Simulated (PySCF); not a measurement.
## Run report: C5H6F2, geometry relaxation

- system: C5H6F2
- method: PBE0-D3(BJ)/def2-SVP geometry optimisation, gas phase (PySCF 2.14.0)

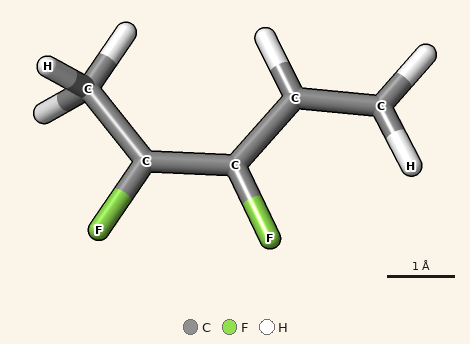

The input geometry (stick view, seen at a tilt).

The input:
```
{"job": {"xc": "PBE0", "basis": "def2-SVP", "d3": "d3bj", "grid": 1, "shake": 0.01, "kind": "geom"}, "charge": 0, "multiplicity": 1}
C     -2.400010     0.215310     0.646120
C     -1.126330    -0.032370     0.569590
C     -0.293930     0.422770    -0.519400
F     -0.867810     1.155030    -1.470030
C      1.035880     0.191810    -0.664060
C      1.955530    -0.553530     0.233450
F      1.676790     0.703030    -1.738880
H     -2.901890     0.825690    -0.122520
H     -3.024380    -0.105610     1.479610
H     -0.635220    -0.611670     1.348230
H      1.434870    -0.963410     1.108100
H      2.418890    -1.374380    -0.319150
H      2.733420     0.110440     0.560030
```

The first line tells a small driver script what to run in PySCF; the rest is the geometry in Å.

Machine: 1 CPU thread, shared host.

Launched with:
```bash
OMP_NUM_THREADS=1 python <driver script> task.json out
```

Log:
```
step   0  E = -393.06555821  max force = 0.054999
step   1  E = -393.06801108  max force = 0.007466
step   2  E = -393.06850177  max force = 0.004839
step   3  E = -393.06870045  max force = 0.004157
step   4  E = -393.06900201  max force = 0.001536
step   5  E = -393.06903130  max force = 0.001846
step   6  E = -393.06909624  max force = 0.000546
step   7  E = -393.06911804  max force = 0.000694
step   8  E = -393.06914581  max force = 0.000511
step   9  E = -393.06917468  max force = 0.000251
step  10  E = -393.06919246  max force = 0.000356
step  11  E = -393.06919443  max force = 0.000190
optimisation converged
```

Trajectory as extended XYZ (Å, eV, eV/Å), 12 frames, from step=0 to step=11:
```
13
Properties=species:S:1:pos:R:3:forces:R:3 step=0 energy=-10695.85864
C    -2.4000    0.2153    0.6461   -2.8282   0.9891  -0.1382
C    -1.1263   -0.0324    0.5696    2.1973  -0.4856  -0.1820
C    -0.2939    0.4228   -0.5194    1.3326  -0.0634  -0.2991
F    -0.8678    1.1550   -1.4700   -0.4469   0.0938  -0.0677
C     1.0359    0.1918   -0.6641   -0.0261   0.1214  -0.1353
C     1.9555   -0.5535    0.2334   -1.0659  -0.2960  -0.2577
F     1.6768    0.7030   -1.7389   -0.5201  -0.2092   0.5291
H    -2.9019    0.8257   -0.1225    0.1337  -0.2282   0.1601
H    -3.0244   -0.1056    1.4796    0.0619  -0.1397   0.0842
H    -0.6352   -0.6117    1.3482    0.1487  -0.1073   0.0900
H     1.4349   -0.9634    1.1081    0.0718   0.0163  -0.0301
H     2.4189   -1.3744   -0.3191    0.1637  -0.2449  -0.1176
H     2.7334    0.1104    0.5600    0.7774   0.5538   0.3643
13
Properties=species:S:1:pos:R:3:forces:R:3 step=1 energy=-10695.92538
C    -2.3440    0.4850    0.8049    0.3839  -0.1599   0.1627
C    -1.0299    0.2214    0.6989   -0.1847  -0.0099   0.1305
C    -0.2705    0.4354   -0.5145   -0.2103  -0.1606   0.0222
F    -0.9516    1.0349   -1.4960    0.0926   0.0161  -0.1099
C     0.9779    0.0019   -0.7769   -0.2786  -0.0739   0.0932
C     1.9185   -0.6985    0.1249    0.2016   0.1610   0.0983
F     1.4464    0.1887   -2.0061    0.2316   0.1535  -0.2117
H    -2.8982    0.8951   -0.0345   -0.1288   0.1219  -0.1218
H    -2.8828    0.2649    1.7298    0.0095   0.0558  -0.0411
H    -0.4929   -0.2138    1.5453    0.0062   0.0171   0.0073
H     1.4390   -1.0332    1.0509   -0.0265  -0.0151   0.0119
H     2.3451   -1.5727   -0.3918   -0.0409  -0.0011   0.0157
H     2.7598   -0.0329    0.3978   -0.0555  -0.1047  -0.0573
13
Properties=species:S:1:pos:R:3:forces:R:3 step=2 energy=-10695.93873
C    -2.3254    0.4886    0.8284    0.0515   0.0455   0.0306
C    -1.0305    0.1797    0.6712   -0.1809   0.0990  -0.1644
C    -0.2985    0.3827   -0.5629    0.2488  -0.0786  -0.1548
F    -0.9361    0.9920   -1.5683   -0.2326  -0.0338   0.2135
C     0.9675   -0.0125   -0.8004    0.0382   0.0320   0.1698
C     1.8947   -0.6875    0.1376    0.0891   0.0089  -0.0322
F     1.4971    0.2419   -1.9984   -0.0010   0.0072   0.0538
H    -2.9079    0.9388    0.0210    0.0162  -0.0265  -0.0120
H    -2.8260    0.3043    1.7804   -0.0316   0.0201   0.0012
H    -0.4724   -0.2529    1.5053   -0.0102  -0.0199  -0.0531
H     1.3861   -1.0430    1.0409    0.0152  -0.0055  -0.0280
H     2.3602   -1.5483   -0.3664   -0.0001  -0.0352   0.0184
H     2.7082   -0.0076    0.4440   -0.0026  -0.0130  -0.0429
13
Properties=species:S:1:pos:R:3:forces:R:3 step=3 energy=-10695.94414
C    -2.3432    0.5156    0.8162   -0.1540   0.1752  -0.0674
C    -1.0655    0.1440    0.6783    0.1741  -0.0744   0.0071
C    -0.3154    0.3223   -0.5476    0.0053   0.0329   0.0252
F    -0.9901    0.9345   -1.5263    0.0922  -0.0402  -0.0984
C     0.9651   -0.0312   -0.7815    0.0957   0.2137   0.0003
C     1.9380   -0.6876    0.1261   -0.1763  -0.0752   0.0073
F     1.4951    0.2897   -1.9665   -0.0850  -0.0602   0.0050
H    -2.8893    0.9896   -0.0078    0.0670  -0.1141   0.0939
H    -2.8650    0.3848    1.7649   -0.0236  -0.0215   0.0253
H    -0.5283   -0.2918    1.5235   -0.0013  -0.0765   0.0030
H     1.4610   -1.0793    1.0317   -0.0041   0.0070   0.0228
H     2.4189   -1.5252   -0.4019   -0.0057  -0.0288  -0.0031
H     2.7356    0.0107    0.4234    0.0158   0.0621  -0.0210
13
Properties=species:S:1:pos:R:3:forces:R:3 step=4 energy=-10695.95235
C    -2.3352    0.5088    0.8238    0.0048   0.0313  -0.0411
C    -1.0531    0.1519    0.6712    0.0515  -0.0108   0.0637
C    -0.3039    0.3516   -0.5518   -0.0790  -0.0310  -0.0301
F    -0.9739    0.9549   -1.5388    0.0180  -0.0086  -0.0228
C     0.9710   -0.0144   -0.7862    0.0328   0.0504   0.0110
C     1.9223   -0.6809    0.1336   -0.0171  -0.0234  -0.0088
F     1.4936    0.2637   -1.9832   -0.0111   0.0091   0.0264
H    -2.8879    0.9756    0.0055   -0.0142   0.0037   0.0106
H    -2.8563    0.3476    1.7693    0.0040  -0.0131  -0.0077
H    -0.5137   -0.3074    1.5030   -0.0021  -0.0192   0.0000
H     1.4352   -1.0418    1.0466    0.0067   0.0201   0.0036
H     2.3833   -1.5408   -0.3772   -0.0073  -0.0099   0.0051
H     2.7356    0.0072    0.4168    0.0132   0.0015  -0.0099
13
Properties=species:S:1:pos:R:3:forces:R:3 step=5 energy=-10695.95314
C    -2.3322    0.5119    0.8187   -0.0189  -0.0351   0.0949
C    -1.0524    0.1418    0.6762   -0.0582   0.0704  -0.0831
C    -0.3079    0.3486   -0.5484    0.0494  -0.0699  -0.0025
F    -0.9761    0.9481   -1.5389   -0.0109  -0.0098   0.0347
C     0.9692   -0.0100   -0.7811    0.0242   0.0195  -0.0137
C     1.9250   -0.6749    0.1346   -0.0074  -0.0113  -0.0014
F     1.4864    0.2665   -1.9802    0.0241   0.0213  -0.0072
H    -2.8791    0.9913    0.0044    0.0152   0.0053  -0.0173
H    -2.8624    0.3408    1.7573   -0.0072   0.0025   0.0045
H    -0.5202   -0.3333    1.5039   -0.0136  -0.0002  -0.0159
H     1.4454   -1.0235    1.0560    0.0057   0.0188   0.0105
H     2.3758   -1.5427   -0.3724   -0.0085  -0.0036   0.0042
H     2.7454    0.0115    0.4023    0.0062  -0.0080  -0.0078
13
Properties=species:S:1:pos:R:3:forces:R:3 step=6 energy=-10695.95491
C    -2.3338    0.5130    0.8241   -0.0002  -0.0275   0.0169
C    -1.0593    0.1315    0.6633   -0.0187   0.0177  -0.0281
C    -0.3093    0.3399   -0.5580    0.0040  -0.0184   0.0113
F    -0.9745    0.9369   -1.5517   -0.0220   0.0040   0.0228
C     0.9732   -0.0058   -0.7814    0.0104  -0.0008  -0.0027
C     1.9266   -0.6662    0.1397    0.0005  -0.0122  -0.0091
F     1.4966    0.2749   -1.9768    0.0159   0.0170  -0.0028
H    -2.8826    1.0134    0.0239    0.0098   0.0023  -0.0239
H    -2.8590    0.3277    1.7629    0.0043   0.0103   0.0076
H    -0.5312   -0.3643    1.4812   -0.0053  -0.0008  -0.0013
H     1.4487   -0.9950    1.0690    0.0042   0.0176   0.0116
H     2.3667   -1.5465   -0.3554   -0.0043  -0.0018   0.0037
H     2.7548    0.0166    0.3918    0.0013  -0.0072  -0.0061
13
Properties=species:S:1:pos:R:3:forces:R:3 step=7 energy=-10695.95550
C    -2.3331    0.5087    0.8234   -0.0021  -0.0015  -0.0357
C    -1.0627    0.1159    0.6604    0.0057  -0.0213   0.0277
C    -0.3113    0.3315   -0.5584    0.0104   0.0069  -0.0107
F    -0.9823    0.9304   -1.5467   -0.0019   0.0131  -0.0205
C     0.9756    0.0006   -0.7816   -0.0230  -0.0062   0.0168
C     1.9278   -0.6576    0.1421    0.0168  -0.0153  -0.0237
F     1.5019    0.2908   -1.9738   -0.0083   0.0060   0.0278
H    -2.8673    1.0202    0.0197   -0.0182   0.0026   0.0119
H    -2.8647    0.3266    1.7593    0.0093  -0.0015  -0.0041
H    -0.5409   -0.3955    1.4728    0.0019   0.0104   0.0061
H     1.4544   -0.9629    1.0818    0.0035   0.0141   0.0008
H     2.3530   -1.5517   -0.3413    0.0022  -0.0052   0.0076
H     2.7664    0.0191    0.3748    0.0038  -0.0021  -0.0041
13
Properties=species:S:1:pos:R:3:forces:R:3 step=8 energy=-10695.95626
C    -2.3395    0.5031    0.8187   -0.0011   0.0021  -0.0263
C    -1.0681    0.1124    0.6577    0.0117  -0.0217   0.0134
C    -0.3109    0.3323   -0.5570   -0.0061   0.0014   0.0115
F    -0.9782    0.9326   -1.5473    0.0028   0.0092  -0.0092
C     0.9776    0.0050   -0.7755   -0.0080  -0.0089  -0.0043
C     1.9333   -0.6551    0.1432   -0.0065  -0.0051   0.0031
F     1.5045    0.3002   -1.9660    0.0034   0.0110  -0.0030
H    -2.8764    1.0163    0.0177   -0.0021   0.0020   0.0073
H    -2.8697    0.3185    1.7548   -0.0002  -0.0073  -0.0041
H    -0.5499   -0.4027    1.4699    0.0107   0.0139   0.0098
H     1.4688   -0.9415    1.0931   -0.0009   0.0043   0.0043
H     2.3431   -1.5600   -0.3336   -0.0037  -0.0031   0.0047
H     2.7822    0.0149    0.3569    0.0000   0.0021  -0.0071
13
Properties=species:S:1:pos:R:3:forces:R:3 step=9 energy=-10695.95704
C    -2.3444    0.4906    0.8103    0.0016  -0.0057   0.0114
C    -1.0680    0.1128    0.6573   -0.0008  -0.0125  -0.0107
C    -0.3077    0.3389   -0.5542   -0.0129   0.0078   0.0033
F    -0.9741    0.9413   -1.5442    0.0103   0.0050  -0.0017
C     0.9811    0.0124   -0.7720   -0.0054  -0.0061  -0.0023
C     1.9343   -0.6530    0.1453    0.0013   0.0109   0.0122
F     1.5099    0.3120   -1.9603    0.0046   0.0041  -0.0087
H    -2.8854    1.0005    0.0101    0.0129  -0.0051  -0.0059
H    -2.8757    0.2978    1.7440   -0.0076  -0.0003   0.0018
H    -0.5491   -0.3965    1.4728    0.0039   0.0095   0.0045
H     1.4762   -0.9131    1.1059   -0.0022  -0.0044  -0.0005
H     2.3228   -1.5732   -0.3201   -0.0050  -0.0034   0.0032
H     2.7973    0.0054    0.3376   -0.0004   0.0003  -0.0066
13
Properties=species:S:1:pos:R:3:forces:R:3 step=10 energy=-10695.95753
C    -2.3504    0.4748    0.8026    0.0105   0.0008  -0.0014
C    -1.0680    0.1141    0.6584   -0.0120  -0.0006  -0.0057
C    -0.3054    0.3478   -0.5502    0.0054   0.0011   0.0048
F    -0.9677    0.9546   -1.5406   -0.0009  -0.0080   0.0183
C     0.9832    0.0202   -0.7668    0.0095  -0.0019  -0.0071
C     1.9353   -0.6507    0.1477   -0.0051   0.0150   0.0173
F     1.5135    0.3234   -1.9535    0.0087   0.0028  -0.0171
H    -2.8885    0.9748   -0.0056   -0.0097  -0.0018   0.0012
H    -2.8871    0.2784    1.7325   -0.0026   0.0028  -0.0035
H    -0.5464   -0.3841    1.4789    0.0064  -0.0005  -0.0033
H     1.4849   -0.8872    1.1179   -0.0027  -0.0083   0.0010
H     2.3017   -1.5851   -0.3074   -0.0043  -0.0019   0.0001
H     2.8120   -0.0048    0.3185   -0.0033   0.0003  -0.0047
13
Properties=species:S:1:pos:R:3:forces:R:3 step=11 energy=-10695.95758
C    -2.3502    0.4715    0.8003    0.0010  -0.0026   0.0066
C    -1.0668    0.1143    0.6570   -0.0023   0.0035  -0.0020
C    -0.3037    0.3493   -0.5510   -0.0023   0.0034  -0.0098
F    -0.9675    0.9563   -1.5399    0.0025  -0.0042   0.0011
C     0.9850    0.0222   -0.7678   -0.0014  -0.0009   0.0033
C     1.9337   -0.6493    0.1497    0.0041   0.0064   0.0016
F     1.5172    0.3251   -1.9539   -0.0007  -0.0006   0.0025
H    -2.8926    0.9674   -0.0076    0.0043  -0.0005  -0.0016
H    -2.8855    0.2754    1.7311   -0.0037  -0.0013  -0.0003
H    -0.5434   -0.3808    1.4783   -0.0012   0.0006  -0.0002
H     1.4809   -0.8839    1.1193   -0.0004  -0.0025  -0.0016
H     2.2980   -1.5857   -0.3033    0.0004  -0.0012   0.0006
H     2.8118   -0.0054    0.3204   -0.0002  -0.0001  -0.0003
```

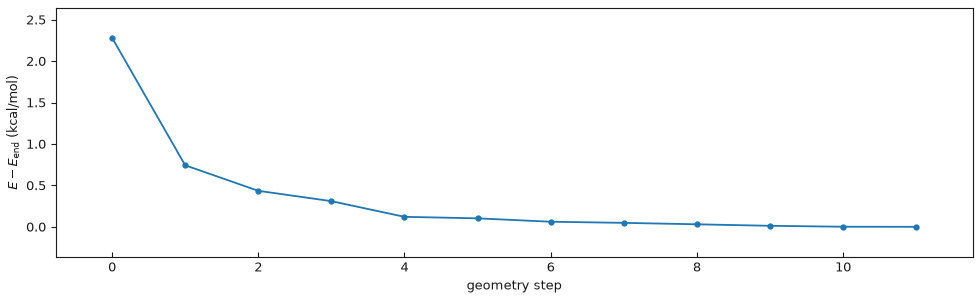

Progress of the relaxation, step by step (steps are counted from 0).

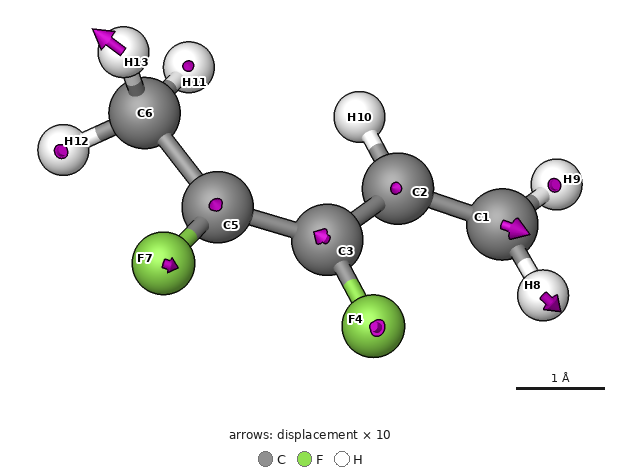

The starting structure with the displacements as pink arrows, magnified 10 times (ball-and-stick view, seen at a tilt). The two geometries are laid on each other by the best rigid fit. After 11 geometry steps the energy has fallen by 2.28 kcal/mol. The largest force component goes from 2.8 to 0.0098 eV/Å. H13 moves most after the best rigid fit: 0.046 Å. Largest moves by element: H 0.046 Å, C 0.038 Å, F 0.023 Å. Among the contacts that change: C1–C2 1.300 → 1.340 Å, C6–H13 1.074 → 1.102 Å, C5–F7 1.352 → 1.335 Å, C3–C5 1.357 → 1.347 Å. Among the angles that change: C2–C1–H9 123.4° → 120.9°, C2–C3–F4 117.6° → 115.4°, H8–C1–H9 115.8° → 118.0°. (Atoms are counted from 1 in the order of the input.)

Results in brief:

```tsv
quantity	value
outcome	converged
total energy	−393.069194 hartree
dipole moment	2.65 D
point group	Cs
wall time	72 s
peak memory	0.5 GiB
```

Hardware used: one thread of Arm Neoverse V2. The machine was shared with other jobs.
